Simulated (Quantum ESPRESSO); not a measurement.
# Electron bands of SnSe₂

A single layer of SnSe₂ with a hexagonal cell, 3.2 Å from its lowest to its highest nuclei; a = 3.873 Å in the plane. These bands were calculated in Quantum ESPRESSO with the PBE functional (a plane-wave cutoff of 1415 eV). Dots are the computed points. Zero is the top of the valence band.

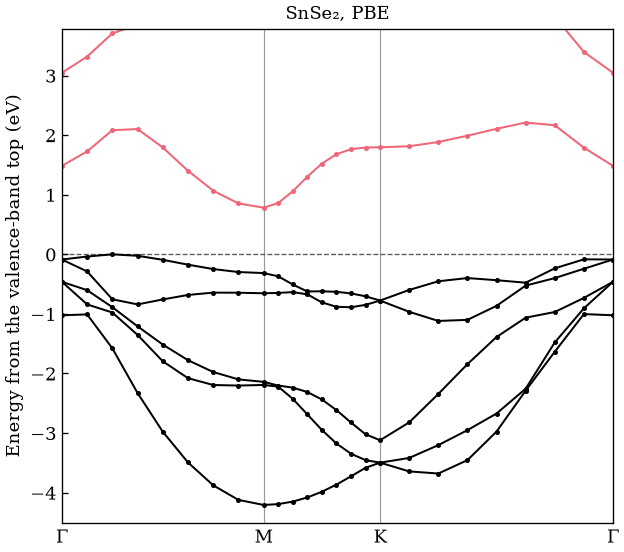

**Where on the path does the valence band peak?** Between Γ and M (about 25 % of the way from Γ).

**Where is the bottom of the conduction band?** At M.

**Is the gap on this path direct, and how large is it?** Indirect, 0.78 eV; the smallest vertical gap is 1.10 eV.

Spin–orbit coupling is left out.

Measured cost of this study's runs, whether or not they are used above (Quantum ESPRESSO's pw.x, PBE, SnSe2, 3 atoms, cutoff 104 Ry), all on 8 MPI ranks of Arm Neoverse V2, shared host:

| run | k-mesh | wall time |
| --- | --- | --- |
| SCF | 9×9×1 | 36 s |
| bands at fixed density | – | 12 s |

Each time is that of one step. Some steps read the files of earlier runs, which need not all be listed here.

[This study's Quantum ESPRESSO runs used version 7.5.]
